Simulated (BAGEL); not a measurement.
# CH5BClP (SMILES CB(P)Cl): HF/6-31G(d) (density fitting with qzvpp-jkfit, spherical functions)

Aim: the vertical ionisation energy of CH5BClP at HF/6-31G* (density fitting with qzvpp-jkfit, spherical functions), from 2 runs. 

Program for the calculation: BAGEL 1.2.2.

2 further runs of the same task are left out: 2 set aside as unsound or not needed.

### Step 1. The molecule

CH5BClP: 9 atoms, total charge 0, spin state singlet. As SMILES, `CB(P)Cl`. The coordinates come from a GFN2-xTB relaxation. This is one conformer, not always the lowest.

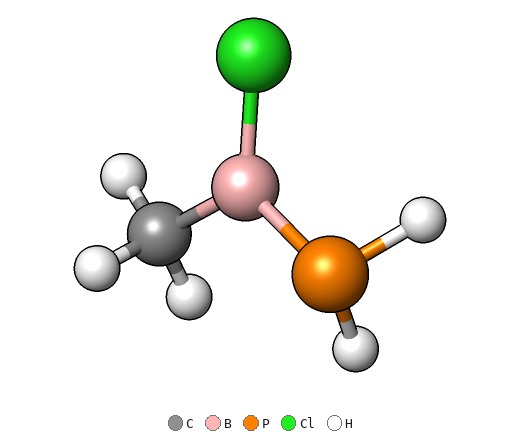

Viewed from a chosen angle; carbon grey, boron pink, phosphorus orange, chlorine green, hydrogen white.

### Step 2. The energy at HF/6-31G(d) (density fitting with qzvpp-jkfit, spherical functions)

File hf.json:

```json
{ "bagel": [

{
  "title": "molecule",
  "basis": "6-31gs.json",
  "df_basis": "qzvpp-jkfit",
  "angstrom": true,
  "geometry": [
    { "atom": "C", "xyz": [   -0.104010,    1.173610,   -0.518770 ] },
    { "atom": "B", "xyz": [   -0.220220,   -0.393650,   -0.369930 ] },
    { "atom": "P", "xyz": [    0.906160,   -1.373220,    0.810870 ] },
    { "atom": "Cl", "xyz": [   -1.229290,   -1.287310,   -1.425480 ] },
    { "atom": "H", "xyz": [    0.849320,    1.422560,   -0.988050 ] },
    { "atom": "H", "xyz": [   -0.103370,    1.684690,    0.442660 ] },
    { "atom": "H", "xyz": [   -0.887940,    1.609040,   -1.133070 ] },
    { "atom": "H", "xyz": [   -0.025350,   -2.287020,    1.266340 ] },
    { "atom": "H", "xyz": [    0.814710,   -0.548720,    1.915420 ] }
  ]
},
{
  "title": "hf"
},
{
  "title": "print",
  "file": "orbitals.molden",
  "orbitals": true
}

]}
```

The basis set 6-31G* is read from a file made from the Basis Set Exchange's data (not shown).

Launch:

```
$ BAGEL_NUM_THREADS=1 BAGEL hf.json > hf.out
```

Log:

```text
* using 1 threads per process

  ===============================================================
  ===============================================================

  *** Geometry ***

  { "atom" : "C", "xyz" : [     -0.196550,      2.217801,     -0.980333 ] },
  { "atom" : "B", "xyz" : [     -0.416155,     -0.743891,     -0.699066 ] },
  { "atom" : "P", "xyz" : [      1.712394,     -2.595010,      1.532322 ] },
  { "atom" : "Cl", "xyz" : [     -2.323021,     -2.432663,     -2.693767 ] },
  { "atom" : "H", "xyz" : [      1.604982,      2.688249,     -1.867144 ] },
  { "atom" : "H", "xyz" : [     -0.195341,      3.183603,      0.836506 ] },
  { "atom" : "H", "xyz" : [     -1.677963,      3.040645,     -2.141192 ] },
  { "atom" : "H", "xyz" : [     -0.047905,     -4.321841,      2.393036 ] },
  { "atom" : "H", "xyz" : [      1.539579,     -1.036931,      3.619619 ] },

  Number of auxiliary basis functions:      496

  Since a DF basis is specified, we compute 2- and 3-index integrals:
    o Being stored without compression. Storage requirement is 0.022 GB

  Number of basis functions:       74
  Number of electrons      :       48

    * METHOD: MOLECULE                             0.24

  *** RHF ***

  === Nuclear Repulsion ===
   185.1917277719

      * DIIS with orbital gradients will be used.

  === RHF iteration (6-31gs.json) ===
      0       -865.61563264          0.01183569           0.07
      1       -865.69476979          0.00396895           0.07
      2       -865.70330654          0.00130943           0.07
      3       -865.70453971          0.00020394           0.07
      4       -865.70458442          0.00007545           0.07
      5       -865.70459141          0.00002444           0.07
      6       -865.70459215          0.00000864           0.07
      7       -865.70459226          0.00000333           0.07
      8       -865.70459228          0.00000105           0.07
      9       -865.70459228          0.00000039           0.08
     10       -865.70459228          0.00000015           0.07
     11       -865.70459228          0.00000005           0.07
     12       -865.70459228          0.00000002           0.07
     13       -865.70459228          0.00000001           0.07
    * SCF iteration converged.

    * Permanent dipole moment:
           (    0.066019,    -0.513607,    -0.326776) a.u.

    * METHOD: HF                                   1.16

    * METHOD: PRINT                                0.01

  ===============================================================
```

Run time: 1.6 s. Hardware: 1 thread of Arm Neoverse V2, shared host; peak memory 0.11 GiB.

### Step 3. The doublet cation at the same level

File calc.json:

```json
{ "bagel" : [

{
  "title" : "molecule",
  "basis" : "6-31gs.json",
  "df_basis" : "qzvpp-jkfit",
  "angstrom" : "true",
  "geometry" : [
    { "atom" : "C", "xyz" : [      -0.104010,       1.173610,      -0.518770 ] },
    { "atom" : "B", "xyz" : [      -0.220220,      -0.393650,      -0.369930 ] },
    { "atom" : "P", "xyz" : [       0.906160,      -1.373220,       0.810870 ] },
    { "atom" : "Cl", "xyz" : [      -1.229290,      -1.287310,      -1.425480 ] },
    { "atom" : "H", "xyz" : [       0.849320,       1.422560,      -0.988050 ] },
    { "atom" : "H", "xyz" : [      -0.103370,       1.684690,       0.442660 ] },
    { "atom" : "H", "xyz" : [      -0.887940,       1.609040,      -1.133070 ] },
    { "atom" : "H", "xyz" : [      -0.025350,      -2.287020,       1.266340 ] },
    { "atom" : "H", "xyz" : [       0.814710,      -0.548720,       1.915420 ] }
  ]
},

{ "title" : "uhf", "charge" : 1, "nopen" : 1 },

{ "title" : "print", "file" : "orbitals.molden", "orbitals" : "true" }

]}
```

The basis set 6-31G* is read from a file made from the Basis Set Exchange's data (not shown).

Launch:

```
$ BAGEL_NUM_THREADS=1 BAGEL calc.json > calc.out
```

Log:

```text
* using 1 threads per process

  ===============================================================
  ===============================================================

  *** Geometry ***

  { "atom" : "C", "xyz" : [     -0.196550,      2.217801,     -0.980333 ] },
  { "atom" : "B", "xyz" : [     -0.416155,     -0.743891,     -0.699066 ] },
  { "atom" : "P", "xyz" : [      1.712394,     -2.595010,      1.532322 ] },
  { "atom" : "Cl", "xyz" : [     -2.323021,     -2.432663,     -2.693767 ] },
  { "atom" : "H", "xyz" : [      1.604982,      2.688249,     -1.867144 ] },
  { "atom" : "H", "xyz" : [     -0.195341,      3.183603,      0.836506 ] },
  { "atom" : "H", "xyz" : [     -1.677963,      3.040645,     -2.141192 ] },
  { "atom" : "H", "xyz" : [     -0.047905,     -4.321841,      2.393036 ] },
  { "atom" : "H", "xyz" : [      1.539579,     -1.036931,      3.619619 ] },

  Number of auxiliary basis functions:      496

  Since a DF basis is specified, we compute 2- and 3-index integrals:
    o Being stored without compression. Storage requirement is 0.022 GB

  Number of basis functions:       74
  Number of electrons      :       48

    * METHOD: MOLECULE                             0.24

  *** Open-shell HF ***

  === Nuclear Repulsion ===
   185.1917277719

      * DIIS with orbital gradients will be used.

  === UHF iteration (6-31gs.json) ===
      0       -865.26784758          0.02438809           0.14
      1       -865.36382025          0.00910232           0.14
      2       -865.37744241          0.00394628           0.14
      3       -865.38035226          0.00123961           0.14
      4       -865.38149453          0.00049612           0.14
      5       -865.38179735          0.00035219           0.14
      6       -865.38200556          0.00020460           0.14
      7       -865.38209753          0.00013024           0.14
      8       -865.38214634          0.00004965           0.14
      9       -865.38215171          0.00001992           0.14
     10       -865.38215237          0.00000836           0.14
     11       -865.38215250          0.00000347           0.14
     12       -865.38215253          0.00000183           0.14
     13       -865.38215254          0.00000078           0.14
     14       -865.38215254          0.00000046           0.14
     15       -865.38215254          0.00000029           0.14
     16       -865.38215254          0.00000017           0.14
     17       -865.38215254          0.00000009           0.14
     18       -865.38215254          0.00000004           0.14
     19       -865.38215254          0.00000002           0.14
     20       -865.38215254          0.00000001           0.14
    * SCF iteration converged.

    * S^2 (UHF) is 0.7622

    * Permanent dipole moment:
           (   -1.470209,     0.293549,    -1.669972) a.u.

    * METHOD: UHF                                  3.12

    * METHOD: PRINT                                0.01

  ===============================================================
```

It took 3.6 s on 1 thread of Arm Neoverse V2, shared host; peak memory 0.11 GiB.

### Step 4. Outcome

Level: HF/6-31G* (density fitting with qzvpp-jkfit, spherical functions).

```
                                          quantity          value
                     singlet CH5BClP: total energy  -865.70459 Eh
                    singlet CH5BClP: dipole moment         1.56 D
                      singlet CH5BClP: HOMO energy       -9.96 eV
                      singlet CH5BClP: LUMO energy        2.63 eV
                    singlet CH5BClP: HOMO–LUMO gap       12.58 eV
                      doublet cation: total energy  -865.38215 Eh
                              doublet cation: ⟨S²⟩          0.762
vertical ionisation energy (to the doublet cation)       8.774 eV
```

In words: The vertical ionisation energy comes to 8.77 eV (202 kcal/mol). The negative HOMO energy of the first species, 9.96 eV, lies 1.18 eV above that difference.
